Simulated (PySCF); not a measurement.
# F5Ta: the cost of one run

The runs use PySCF 2.14.0; levels as typed in each script, gas phase, geometry from GFN2-xTB.

### 1 The starting structure

SMILES `F[Ta](F)(F)(F)F`, 6 atoms, charge 0, spin multiplicity 1.

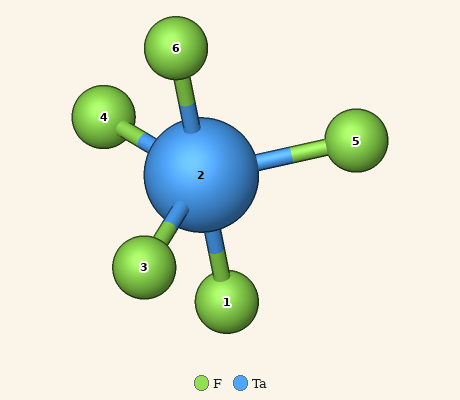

The geometry (fluorine green, tantalum blue); atoms are numbered from 1 in the order of the file.

Geometry (Å):

```xyz
6
F5Ta
F     1.7958    0.0003   -0.0011
Ta   -0.0001   -0.0001   -0.0001
F     0.0000   -1.7564   -0.4705
F    -0.0011    1.2861   -1.2855
F     0.0018    0.4708    1.7564
F    -1.7957   -0.0001    0.0014
```

### 2 Excited states (B3LYP/def2-svpd)

input.py reads:

```python
import numpy as np
from pyscf import gto, scf, dft, tdscf
from pyscf.scf import atom_ks, atom_hf
from scipy.linalg import block_diag

def solve(mol, dm0=None, hcore=None):
    mf = (dft.UKS if mol.spin else dft.RKS)(mol, xc='b3lyp')
    mf.grids.level = 3
    mf = mf.density_fit(auxbasis='def2-universal-jkfit')
    mf.conv_tol, mf.max_cycle = 1e-8, 80
    if hcore is not None:
        mf.get_hcore = lambda *args: hcore
    mf.kernel(dm0)
    if not mf.converged:
        mf = mf.newton().run(mf.mo_coeff, mf.mo_occ, max_cycle=30)
    assert mf.converged, 'SCF not converged'
    return mf

mol = gto.M(atom='''
F      1.79576     0.00025    -0.00109
Ta    -0.00008    -0.00009    -0.00008
F     -0.00003    -1.75642    -0.47051
F     -0.00112     1.28614    -1.28550
F      0.00175     0.47082     1.75635
F     -1.79572    -0.00007     0.00143
''', basis='def2-svpd', ecp={'Ta': 'def2-svpd'}, charge=0, spin=0, verbose=4)
mf = solve(mol)
td = mf.TDA()
td.nstates, td.singlet, td.conv_tol = 6, True, 1e-5
td.kernel()
td.analyze()
x, y = np.array([p[0] for p in td.xy]), np.array([p[1] + 0 * p[0] for p in td.xy])
f, mu = td.oscillator_strength(), td.transition_dipole()
nto = [td.get_nto(state=i + 1, verbose=4) for i in range(len(td.e))]
# spherically averaged free atoms, for the promolecule
atom_ks.AtomSphAverageRKS.init_guess_by_vsap = lambda self, mol=None: self.init_guess_by_minao(mol)  # core potentials
atm = atom_ks.get_atm_nrks(mol, xc='b3lyp')
pro = block_diag(*[(atm[a[0]][2] * atm[a[0]][3]) @ atm[a[0]][2].T for a in mol._atom])
np.savez('result.npz', e=td.e, f=f, ok=td.converged, w=[n[0] for n in nto], nto=[n[1] for n in nto], x=x, y=y, c=mf.mo_coeff, occ=mf.mo_occ, eps=mf.mo_energy, pro=pro, mu=mu)
```

Started as:

```bash
$ OMP_NUM_THREADS=1 python input.py
```

Q: Estimate wall time and peak memory on 1 thread of Intel Xeon Platinum 8259CL at 2.50GHz (Skylake/Cascade Lake), shared host.

About 3.3 min, with a peak of 0.74 GiB.
